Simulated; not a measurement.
# Density of states of amorphous Ge₃₀Se₇₀

Amorphous Ge₃₀Se₇₀. The cell has 80 atoms. It was melted and quenched with a machine-learned potential, then relaxed with the functional used here. Calculated with the PBE functional (a plane-wave cutoff of 420 eV and the Γ point alone). The curves show what each element contributes.

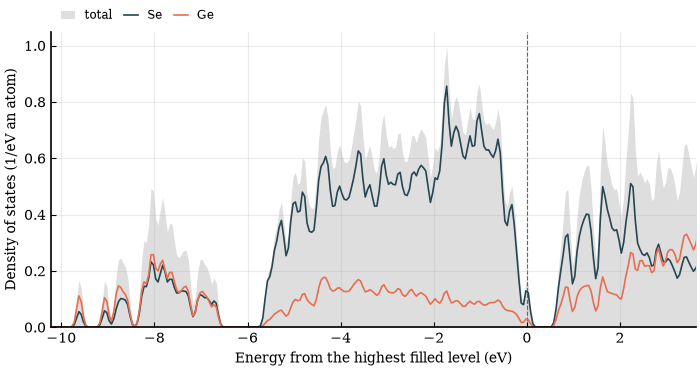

Filled and empty levels are 0.7 eV apart. Only the Γ point was run; other k-points may narrow this a little. The uppermost 1.5 eV of filled states are mostly Se p (about 85 %). In the first eV above the gap, Se p has the largest share (about 65 %). PBE as a rule gives too small a gap. Another cell of the same composition would give somewhat different levels, above all at the edges of the gap, where single levels can stand apart from the rest.

Measured cost: 41 s on 4 threads of Arm Neoverse V2, shared host (SCF and DOS, PBE+D3(BJ), Ge3Se7, 80 atoms, k-mesh 1×1×1, cutoff 420 eV).
